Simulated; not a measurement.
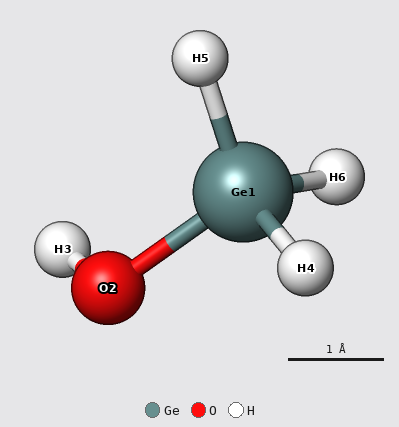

Fig. 1: The input geometry (ball-and-stick view, seen at a tilt; atoms are numbered from 1 in the order of the input). Sticks mark near contacts. Bond lengths as drawn: Ge–H 1.54 to 1.56 Å, Ge–O 1.80 Å and H–O 0.97 Å.

## GeH₄O: molecular dynamics (part 1 of 5)

System: GeH₄O.
Method: RKS PBE-D4/def2-SVP.

It belongs to a series of runs on one base structure; here: dynamics from the start. Figures and captions count atoms from 1; the log counts them from 0 in places.

### The input
```yaml
crystal:
  periodic: [false, false, false]
  atoms:
    - { symbol: Ge, position_ang: [-0.026168, -0.023755, -0.02794] }
    - { symbol: O, position_ang: [0.028454, -0.096114, 1.77407] }
    - { symbol: H, position_ang: [-0.871626, -0.150094, 2.14424] }
    - { symbol: H, position_ang: [1.462596, 0.018274, -0.438362] }
    - { symbol: H, position_ang: [-0.77205, 1.255325, -0.511492] }
    - { symbol: H, position_ang: [-0.729106, -1.285035, -0.612016] }
basis:
  gaussian: { orbitals: def2-SVP }
hamiltonian:
  xc: pbe
  dispersion: d4
md:
  timestep: 0.5
  n_steps: 250
  ensemble: nvt_langevin
  temperature: 100.0
  initial_velocities: maxwell_boltzmann
  seed: 532876
  friction: 0.02
  masses: [{ species: H, mass: 2.014 }]
```

Launch command:
```bash
dft run input.yaml --threads 1 --pin off --max-ram 2048MiB --backend cpu --events-out ev --progress --plain --runs-dir out
```

### Log
```
Engine: dft, aarch64-unknown-linux-gnu
Functional definition: PBE
  parameter kappa = 0.804
  parameter beta = 0.06672455060314922
  exchange = pbe_x(kappa = kappa, mu = beta*pi^2/3)
  correlation = pbe_c(beta = beta)
726 factors; their error is unknown
mean field evaluation 1: about -58605.3047 eV, gradient 5.7e1 eV
mean field evaluation 2: about -58560.2967 eV, gradient 1.5e2 eV
mean field evaluation 4: about -58610.6992 eV, gradient 8.2e0 eV
mean field evaluation 8: about -58610.7578 eV, gradient 7.4e-2 eV
mean field -58610.75781432 eV, -2153.9056218777 hartree, gradient 6.6e-5 eV, S^2 0.000000; 0 other end points of the search recorded, 0 dependent functions left out
the calculation of the forces begins
reference -58610.75784472 eV, -2153.9056229950 hartree; 22, 22 occupied and 44, 44 virtual orbitals, 726 factors
md step     0: t =     0.00 fs  T =    83.3 K  F+E_penalty+E_count = -58610.82398604 eV  E_kin = 0.064630 eV  (22 SCF iters)
these checks for a lower state are left out or cut short: starts, cluster_reference, orbital_swaps, neighbouring_geometries, increment
726 factors; their error is unknown
mean field evaluation 16: about -58610.7947 eV, gradient 3.6e-4 eV
mean field -58610.75715502 eV, -2153.9055976491 hartree, gradient 5.6e-5 eV, S^2 0.000000; 0 other end points of the search recorded, 0 dependent functions left out
the calculation of the forces begins
reference -58610.75718544 eV, -2153.9055987668 hartree; 22, 22 occupied and 44, 44 virtual orbitals, 726 factors
md step     1: t =     0.50 fs  T =    87.6 K  F+E_penalty+E_count = -58610.82334752 eV  E_kin = 0.067942 eV  (24 SCF iters)
[... from here on the SCF iterations and repeated set-up lines of each step are left out, up to the last step ...]
md step     2: t =     1.00 fs  T =    74.8 K  F+E_penalty+E_count = -58610.82147302 eV  E_kin = 0.058017 eV  (24 SCF iters)
md step     3: t =     1.50 fs  T =    74.9 K  F+E_penalty+E_count = -58610.81843236 eV  E_kin = 0.058079 eV  (23 SCF iters)
md step     4: t =     2.00 fs  T =    76.4 K  F+E_penalty+E_count = -58610.81425900 eV  E_kin = 0.059283 eV  (23 SCF iters)
md step     5: t =     2.50 fs  T =    72.0 K  F+E_penalty+E_count = -58610.80924429 eV  E_kin = 0.055837 eV  (24 SCF iters)
md step     6: t =     3.00 fs  T =    65.9 K  F+E_penalty+E_count = -58610.80384206 eV  E_kin = 0.051129 eV  (24 SCF iters)
md step     7: t =     3.50 fs  T =    63.5 K  F+E_penalty+E_count = -58610.79852811 eV  E_kin = 0.049211 eV  (23 SCF iters)
md step     8: t =     4.00 fs  T =    57.6 K  F+E_penalty+E_count = -58610.79362495 eV  E_kin = 0.044638 eV  (23 SCF iters)
md step     9: t =     4.50 fs  T =    43.3 K  F+E_penalty+E_count = -58610.78948579 eV  E_kin = 0.033566 eV  (23 SCF iters)
md step    10: t =     5.00 fs  T =    39.4 K  F+E_penalty+E_count = -58610.78621575 eV  E_kin = 0.030587 eV  (20 SCF iters)
md step    11: t =     5.50 fs  T =    35.7 K  F+E_penalty+E_count = -58610.78376950 eV  E_kin = 0.027674 eV  (20 SCF iters)
md step    12: t =     6.00 fs  T =    32.8 K  F+E_penalty+E_count = -58610.78236833 eV  E_kin = 0.025461 eV  (21 SCF iters)
md step    13: t =     6.50 fs  T =    35.6 K  F+E_penalty+E_count = -58610.78213582 eV  E_kin = 0.027584 eV  (20 SCF iters)
md step    14: t =     7.00 fs  T =    36.4 K  F+E_penalty+E_count = -58610.78285912 eV  E_kin = 0.028242 eV  (21 SCF iters)
md step    15: t =     7.50 fs  T =    33.7 K  F+E_penalty+E_count = -58610.78396211 eV  E_kin = 0.026132 eV  (20 SCF iters)
md step    16: t =     8.00 fs  T =    34.1 K  F+E_penalty+E_count = -58610.78541268 eV  E_kin = 0.026439 eV  (20 SCF iters)
md step    17: t =     8.50 fs  T =    31.8 K  F+E_penalty+E_count = -58610.78741988 eV  E_kin = 0.024625 eV  (20 SCF iters)
md step    18: t =     9.00 fs  T =    37.3 K  F+E_penalty+E_count = -58610.78982239 eV  E_kin = 0.028966 eV  (21 SCF iters)
md step    19: t =     9.50 fs  T =    42.5 K  F+E_penalty+E_count = -58610.79237402 eV  E_kin = 0.032977 eV  (23 SCF iters)
md step    20: t =    10.00 fs  T =    48.8 K  F+E_penalty+E_count = -58610.79492558 eV  E_kin = 0.037837 eV  (24 SCF iters)
md step    21: t =    10.50 fs  T =    53.4 K  F+E_penalty+E_count = -58610.79760212 eV  E_kin = 0.041378 eV  (24 SCF iters)
md step    22: t =    11.00 fs  T =    65.8 K  F+E_penalty+E_count = -58610.80022593 eV  E_kin = 0.051056 eV  (24 SCF iters)
md step    23: t =    11.50 fs  T =    74.4 K  F+E_penalty+E_count = -58610.80211395 eV  E_kin = 0.057704 eV  (24 SCF iters)
md step    24: t =    12.00 fs  T =    71.2 K  F+E_penalty+E_count = -58610.80277575 eV  E_kin = 0.055219 eV  (24 SCF iters)
md step    25: t =    12.50 fs  T =    70.4 K  F+E_penalty+E_count = -58610.80232370 eV  E_kin = 0.054612 eV  (23 SCF iters)
md step    26: t =    13.00 fs  T =    64.6 K  F+E_penalty+E_count = -58610.80104992 eV  E_kin = 0.050117 eV  (23 SCF iters)
md step    27: t =    13.50 fs  T =    62.6 K  F+E_penalty+E_count = -58610.79897253 eV  E_kin = 0.048530 eV  (24 SCF iters)
md step    28: t =    14.00 fs  T =    56.3 K  F+E_penalty+E_count = -58610.79620073 eV  E_kin = 0.043672 eV  (24 SCF iters)
md step    29: t =    14.50 fs  T =    60.3 K  F+E_penalty+E_count = -58610.79285683 eV  E_kin = 0.046795 eV  (23 SCF iters)
md step    30: t =    15.00 fs  T =    52.4 K  F+E_penalty+E_count = -58610.78912730 eV  E_kin = 0.040645 eV  (24 SCF iters)
md step    31: t =    15.50 fs  T =    54.2 K  F+E_penalty+E_count = -58610.78581021 eV  E_kin = 0.042000 eV  (23 SCF iters)
md step    32: t =    16.00 fs  T =    47.3 K  F+E_penalty+E_count = -58610.78310560 eV  E_kin = 0.036705 eV  (23 SCF iters)
md step    33: t =    16.50 fs  T =    42.9 K  F+E_penalty+E_count = -58610.78126168 eV  E_kin = 0.033234 eV  (21 SCF iters)
md step    34: t =    17.00 fs  T =    49.0 K  F+E_penalty+E_count = -58610.78046523 eV  E_kin = 0.038010 eV  (21 SCF iters)
md step    35: t =    17.50 fs  T =    53.8 K  F+E_penalty+E_count = -58610.78084816 eV  E_kin = 0.041700 eV  (21 SCF iters)
md step    36: t =    18.00 fs  T =    53.9 K  F+E_penalty+E_count = -58610.78240822 eV  E_kin = 0.041807 eV  (21 SCF iters)
md step    37: t =    18.50 fs  T =    51.7 K  F+E_penalty+E_count = -58610.78458133 eV  E_kin = 0.040091 eV  (24 SCF iters)
md step    38: t =    19.00 fs  T =    57.0 K  F+E_penalty+E_count = -58610.78723509 eV  E_kin = 0.044205 eV  (24 SCF iters)
md step    39: t =    19.50 fs  T =    75.3 K  F+E_penalty+E_count = -58610.79044409 eV  E_kin = 0.058397 eV  (23 SCF iters)
md step    40: t =    20.00 fs  T =    73.0 K  F+E_penalty+E_count = -58610.79350445 eV  E_kin = 0.056619 eV  (24 SCF iters)
md step    41: t =    20.50 fs  T =    71.6 K  F+E_penalty+E_count = -58610.79599216 eV  E_kin = 0.055551 eV  (25 SCF iters)
md step    42: t =    21.00 fs  T =    76.7 K  F+E_penalty+E_count = -58610.79820792 eV  E_kin = 0.059459 eV  (23 SCF iters)
md step    43: t =    21.50 fs  T =    69.6 K  F+E_penalty+E_count = -58610.80014660 eV  E_kin = 0.053943 eV  (24 SCF iters)
md step    44: t =    22.00 fs  T =    63.9 K  F+E_penalty+E_count = -58610.80179740 eV  E_kin = 0.049574 eV  (23 SCF iters)
md step    45: t =    22.50 fs  T =    63.4 K  F+E_penalty+E_count = -58610.80314530 eV  E_kin = 0.049139 eV  (23 SCF iters)
md step    46: t =    23.00 fs  T =    58.9 K  F+E_penalty+E_count = -58610.80377408 eV  E_kin = 0.045657 eV  (23 SCF iters)
md step    47: t =    23.50 fs  T =    63.0 K  F+E_penalty+E_count = -58610.80349773 eV  E_kin = 0.048849 eV  (23 SCF iters)
md step    48: t =    24.00 fs  T =    67.5 K  F+E_penalty+E_count = -58610.80224056 eV  E_kin = 0.052334 eV  (23 SCF iters)
md step    49: t =    24.50 fs  T =    75.4 K  F+E_penalty+E_count = -58610.79994913 eV  E_kin = 0.058449 eV  (23 SCF iters)
md step    50: t =    25.00 fs  T =    69.0 K  F+E_penalty+E_count = -58610.79666841 eV  E_kin = 0.053506 eV  (23 SCF iters)
md step    51: t =    25.50 fs  T =    60.3 K  F+E_penalty+E_count = -58610.79255362 eV  E_kin = 0.046804 eV  (23 SCF iters)
md step    52: t =    26.00 fs  T =    54.2 K  F+E_penalty+E_count = -58610.78817346 eV  E_kin = 0.042048 eV  (24 SCF iters)
md step    53: t =    26.50 fs  T =    40.8 K  F+E_penalty+E_count = -58610.78417516 eV  E_kin = 0.031679 eV  (23 SCF iters)
md step    54: t =    27.00 fs  T =    41.1 K  F+E_penalty+E_count = -58610.78069493 eV  E_kin = 0.031890 eV  (21 SCF iters)
md step    55: t =    27.50 fs  T =    43.4 K  F+E_penalty+E_count = -58610.77804166 eV  E_kin = 0.033657 eV  (20 SCF iters)
md step    56: t =    28.00 fs  T =    41.9 K  F+E_penalty+E_count = -58610.77691508 eV  E_kin = 0.032518 eV  (20 SCF iters)
md step    57: t =    28.50 fs  T =    44.7 K  F+E_penalty+E_count = -58610.77745427 eV  E_kin = 0.034693 eV  (18 SCF iters)
md step    58: t =    29.00 fs  T =    48.0 K  F+E_penalty+E_count = -58610.77931901 eV  E_kin = 0.037248 eV  (17 SCF iters)
md step    59: t =    29.50 fs  T =    57.2 K  F+E_penalty+E_count = -58610.78230643 eV  E_kin = 0.044366 eV  (20 SCF iters)
md step    60: t =    30.00 fs  T =    67.4 K  F+E_penalty+E_count = -58610.78595502 eV  E_kin = 0.052285 eV  (21 SCF iters)
md step    61: t =    30.50 fs  T =    76.8 K  F+E_penalty+E_count = -58610.78964503 eV  E_kin = 0.059585 eV  (23 SCF iters)
md step    62: t =    31.00 fs  T =    77.3 K  F+E_penalty+E_count = -58610.79333268 eV  E_kin = 0.059953 eV  (24 SCF iters)
md step    63: t =    31.50 fs  T =    76.3 K  F+E_penalty+E_count = -58610.79651866 eV  E_kin = 0.059214 eV  (23 SCF iters)
md step    64: t =    32.00 fs  T =    72.9 K  F+E_penalty+E_count = -58610.79870795 eV  E_kin = 0.056526 eV  (23 SCF iters)
md step    65: t =    32.50 fs  T =    85.8 K  F+E_penalty+E_count = -58610.80020366 eV  E_kin = 0.066578 eV  (23 SCF iters)
md step    66: t =    33.00 fs  T =    83.9 K  F+E_penalty+E_count = -58610.80084268 eV  E_kin = 0.065043 eV  (24 SCF iters)
md step    67: t =    33.50 fs  T =    76.9 K  F+E_penalty+E_count = -58610.80037718 eV  E_kin = 0.059662 eV  (24 SCF iters)
md step    68: t =    34.00 fs  T =    82.9 K  F+E_penalty+E_count = -58610.79934928 eV  E_kin = 0.064276 eV  (24 SCF iters)
md step    69: t =    34.50 fs  T =    81.7 K  F+E_penalty+E_count = -58610.79781193 eV  E_kin = 0.063348 eV  (24 SCF iters)
md step    70: t =    35.00 fs  T =    74.9 K  F+E_penalty+E_count = -58610.79570245 eV  E_kin = 0.058074 eV  (23 SCF iters)
md step    71: t =    35.50 fs  T =    69.6 K  F+E_penalty+E_count = -58610.79312676 eV  E_kin = 0.053991 eV  (24 SCF iters)
md step    72: t =    36.00 fs  T =    64.2 K  F+E_penalty+E_count = -58610.79006252 eV  E_kin = 0.049754 eV  (24 SCF iters)
md step    73: t =    36.50 fs  T =    51.1 K  F+E_penalty+E_count = -58610.78696946 eV  E_kin = 0.039645 eV  (23 SCF iters)
md step    74: t =    37.00 fs  T =    52.9 K  F+E_penalty+E_count = -58610.78434797 eV  E_kin = 0.041030 eV  (24 SCF iters)
md step    75: t =    37.50 fs  T =    50.4 K  F+E_penalty+E_count = -58610.78179981 eV  E_kin = 0.039076 eV  (24 SCF iters)
md step    76: t =    38.00 fs  T =    51.5 K  F+E_penalty+E_count = -58610.77933412 eV  E_kin = 0.039977 eV  (23 SCF iters)
md step    77: t =    38.50 fs  T =    45.5 K  F+E_penalty+E_count = -58610.77755463 eV  E_kin = 0.035266 eV  (24 SCF iters)
md step    78: t =    39.00 fs  T =    49.2 K  F+E_penalty+E_count = -58610.77637181 eV  E_kin = 0.038184 eV  (21 SCF iters)
md step    79: t =    39.50 fs  T =    51.3 K  F+E_penalty+E_count = -58610.77630489 eV  E_kin = 0.039778 eV  (22 SCF iters)
md step    80: t =    40.00 fs  T =    56.2 K  F+E_penalty+E_count = -58610.77751353 eV  E_kin = 0.043596 eV  (24 SCF iters)
md step    81: t =    40.50 fs  T =    68.4 K  F+E_penalty+E_count = -58610.77944918 eV  E_kin = 0.053058 eV  (24 SCF iters)
md step    82: t =    41.00 fs  T =    64.5 K  F+E_penalty+E_count = -58610.78157970 eV  E_kin = 0.049986 eV  (24 SCF iters)
md step    83: t =    41.50 fs  T =    71.4 K  F+E_penalty+E_count = -58610.78376089 eV  E_kin = 0.055366 eV  (24 SCF iters)
md step    84: t =    42.00 fs  T =    74.9 K  F+E_penalty+E_count = -58610.78584125 eV  E_kin = 0.058052 eV  (25 SCF iters)
md step    85: t =    42.50 fs  T =    81.4 K  F+E_penalty+E_count = -58610.78740486 eV  E_kin = 0.063112 eV  (24 SCF iters)
md step    86: t =    43.00 fs  T =    84.6 K  F+E_penalty+E_count = -58610.78833820 eV  E_kin = 0.065578 eV  (24 SCF iters)
md step    87: t =    43.50 fs  T =    83.5 K  F+E_penalty+E_count = -58610.78866240 eV  E_kin = 0.064748 eV  (24 SCF iters)
md step    88: t =    44.00 fs  T =    80.7 K  F+E_penalty+E_count = -58610.78827514 eV  E_kin = 0.062612 eV  (24 SCF iters)
md step    89: t =    44.50 fs  T =    75.8 K  F+E_penalty+E_count = -58610.78718696 eV  E_kin = 0.058759 eV  (23 SCF iters)
md step    90: t =    45.00 fs  T =    79.0 K  F+E_penalty+E_count = -58610.78572869 eV  E_kin = 0.061298 eV  (24 SCF iters)
md step    91: t =    45.50 fs  T =    82.5 K  F+E_penalty+E_count = -58610.78439388 eV  E_kin = 0.063953 eV  (24 SCF iters)
md step    92: t =    46.00 fs  T =    78.3 K  F+E_penalty+E_count = -58610.78319440 eV  E_kin = 0.060702 eV  (24 SCF iters)
md step    93: t =    46.50 fs  T =    71.7 K  F+E_penalty+E_count = -58610.78210092 eV  E_kin = 0.055572 eV  (23 SCF iters)
md step    94: t =    47.00 fs  T =    62.3 K  F+E_penalty+E_count = -58610.78148797 eV  E_kin = 0.048290 eV  (24 SCF iters)
md step    95: t =    47.50 fs  T =    56.6 K  F+E_penalty+E_count = -58610.78096297 eV  E_kin = 0.043934 eV  (24 SCF iters)
md step    96: t =    48.00 fs  T =    53.2 K  F+E_penalty+E_count = -58610.78050690 eV  E_kin = 0.041296 eV  (24 SCF iters)
md step    97: t =    48.50 fs  T =    53.9 K  F+E_penalty+E_count = -58610.77972461 eV  E_kin = 0.041802 eV  (23 SCF iters)
md step    98: t =    49.00 fs  T =    51.6 K  F+E_penalty+E_count = -58610.77819553 eV  E_kin = 0.040035 eV  (23 SCF iters)
md step    99: t =    49.50 fs  T =    44.2 K  F+E_penalty+E_count = -58610.77614024 eV  E_kin = 0.034260 eV  (23 SCF iters)
md step   100: t =    50.00 fs  T =    38.1 K  F+E_penalty+E_count = -58610.77379903 eV  E_kin = 0.029543 eV  (23 SCF iters)
md step   101: t =    50.50 fs  T =    39.5 K  F+E_penalty+E_count = -58610.77176903 eV  E_kin = 0.030626 eV  (21 SCF iters)
md step   102: t =    51.00 fs  T =    39.3 K  F+E_penalty+E_count = -58610.77062185 eV  E_kin = 0.030475 eV  (20 SCF iters)
md step   103: t =    51.50 fs  T =    42.7 K  F+E_penalty+E_count = -58610.77041379 eV  E_kin = 0.033137 eV  (21 SCF iters)
md step   104: t =    52.00 fs  T =    44.3 K  F+E_penalty+E_count = -58610.77070456 eV  E_kin = 0.034343 eV  (21 SCF iters)
md step   105: t =    52.50 fs  T =    42.2 K  F+E_penalty+E_count = -58610.77169399 eV  E_kin = 0.032757 eV  (21 SCF iters)
md step   106: t =    53.00 fs  T =    49.1 K  F+E_penalty+E_count = -58610.77438054 eV  E_kin = 0.038048 eV  (24 SCF iters)
md step   107: t =    53.50 fs  T =    56.9 K  F+E_penalty+E_count = -58610.77830588 eV  E_kin = 0.044134 eV  (23 SCF iters)
md step   108: t =    54.00 fs  T =    57.3 K  F+E_penalty+E_count = -58610.78206118 eV  E_kin = 0.044453 eV  (24 SCF iters)
md step   109: t =    54.50 fs  T =    73.1 K  F+E_penalty+E_count = -58610.78498856 eV  E_kin = 0.056722 eV  (23 SCF iters)
md step   110: t =    55.00 fs  T =    73.6 K  F+E_penalty+E_count = -58610.78701662 eV  E_kin = 0.057084 eV  (23 SCF iters)
md step   111: t =    55.50 fs  T =    77.4 K  F+E_penalty+E_count = -58610.78785923 eV  E_kin = 0.060025 eV  (24 SCF iters)
md step   112: t =    56.00 fs  T =    72.5 K  F+E_penalty+E_count = -58610.78735065 eV  E_kin = 0.056251 eV  (23 SCF iters)
md step   113: t =    56.50 fs  T =    62.3 K  F+E_penalty+E_count = -58610.78610815 eV  E_kin = 0.048342 eV  (24 SCF iters)
md step   114: t =    57.00 fs  T =    58.4 K  F+E_penalty+E_count = -58610.78496141 eV  E_kin = 0.045289 eV  (24 SCF iters)
md step   115: t =    57.50 fs  T =    58.1 K  F+E_penalty+E_count = -58610.78438919 eV  E_kin = 0.045059 eV  (23 SCF iters)
md step   116: t =    58.00 fs  T =    61.8 K  F+E_penalty+E_count = -58610.78437989 eV  E_kin = 0.047953 eV  (21 SCF iters)
md step   117: t =    58.50 fs  T =    57.9 K  F+E_penalty+E_count = -58610.78456365 eV  E_kin = 0.044884 eV  (21 SCF iters)
md step   118: t =    59.00 fs  T =    52.4 K  F+E_penalty+E_count = -58610.78509443 eV  E_kin = 0.040656 eV  (21 SCF iters)
md step   119: t =    59.50 fs  T =    43.3 K  F+E_penalty+E_count = -58610.78600582 eV  E_kin = 0.033572 eV  (24 SCF iters)
md step   120: t =    60.00 fs  T =    40.6 K  F+E_penalty+E_count = -58610.78690346 eV  E_kin = 0.031492 eV  (24 SCF iters)
md step   121: t =    60.50 fs  T =    38.8 K  F+E_penalty+E_count = -58610.78807218 eV  E_kin = 0.030094 eV  (24 SCF iters)
md step   122: t =    61.00 fs  T =    42.9 K  F+E_penalty+E_count = -58610.78885485 eV  E_kin = 0.033268 eV  (23 SCF iters)
md step   123: t =    61.50 fs  T =    44.0 K  F+E_penalty+E_count = -58610.78878939 eV  E_kin = 0.034123 eV  (23 SCF iters)
md step   124: t =    62.00 fs  T =    49.5 K  F+E_penalty+E_count = -58610.78799428 eV  E_kin = 0.038399 eV  (24 SCF iters)
md step   125: t =    62.50 fs  T =    55.5 K  F+E_penalty+E_count = -58610.78689505 eV  E_kin = 0.043077 eV  (23 SCF iters)
md step   126: t =    63.00 fs  T =    51.9 K  F+E_penalty+E_count = -58610.78565405 eV  E_kin = 0.040230 eV  (23 SCF iters)
md step   127: t =    63.50 fs  T =    47.7 K  F+E_penalty+E_count = -58610.78489049 eV  E_kin = 0.036974 eV  (24 SCF iters)
md step   128: t =    64.00 fs  T =    58.5 K  F+E_penalty+E_count = -58610.78611021 eV  E_kin = 0.045354 eV  (24 SCF iters)
md step   129: t =    64.50 fs  T =    62.3 K  F+E_penalty+E_count = -58610.78885069 eV  E_kin = 0.048352 eV  (23 SCF iters)
md step   130: t =    65.00 fs  T =    68.2 K  F+E_penalty+E_count = -58610.79258619 eV  E_kin = 0.052857 eV  (24 SCF iters)
md step   131: t =    65.50 fs  T =    75.5 K  F+E_penalty+E_count = -58610.79717494 eV  E_kin = 0.058553 eV  (24 SCF iters)
md step   132: t =    66.00 fs  T =    86.7 K  F+E_penalty+E_count = -58610.80189051 eV  E_kin = 0.067274 eV  (24 SCF iters)
md step   133: t =    66.50 fs  T =    97.1 K  F+E_penalty+E_count = -58610.80637593 eV  E_kin = 0.075306 eV  (24 SCF iters)
md step   134: t =    67.00 fs  T =   104.0 K  F+E_penalty+E_count = -58610.80933564 eV  E_kin = 0.080624 eV  (24 SCF iters)
md step   135: t =    67.50 fs  T =   105.8 K  F+E_penalty+E_count = -58610.81010691 eV  E_kin = 0.082033 eV  (24 SCF iters)
md step   136: t =    68.00 fs  T =   113.1 K  F+E_penalty+E_count = -58610.80881360 eV  E_kin = 0.087731 eV  (24 SCF iters)
md step   137: t =    68.50 fs  T =   118.6 K  F+E_penalty+E_count = -58610.80524990 eV  E_kin = 0.091969 eV  (23 SCF iters)
md step   138: t =    69.00 fs  T =   104.5 K  F+E_penalty+E_count = -58610.80003293 eV  E_kin = 0.081056 eV  (23 SCF iters)
md step   139: t =    69.50 fs  T =   109.3 K  F+E_penalty+E_count = -58610.79480039 eV  E_kin = 0.084778 eV  (23 SCF iters)
md step   140: t =    70.00 fs  T =   102.2 K  F+E_penalty+E_count = -58610.79084141 eV  E_kin = 0.079234 eV  (23 SCF iters)
md step   141: t =    70.50 fs  T =   103.2 K  F+E_penalty+E_count = -58610.78867374 eV  E_kin = 0.080016 eV  (23 SCF iters)
```

Timing: a run of the PBE-D4/def2-SVP dynamics calculation behind this (6 atoms in its input) took 4.8 min (wall time) on one thread of Arm Neoverse V1, with a peak memory of 0.11 GiB. The host was shared with other jobs. The program was a development build.
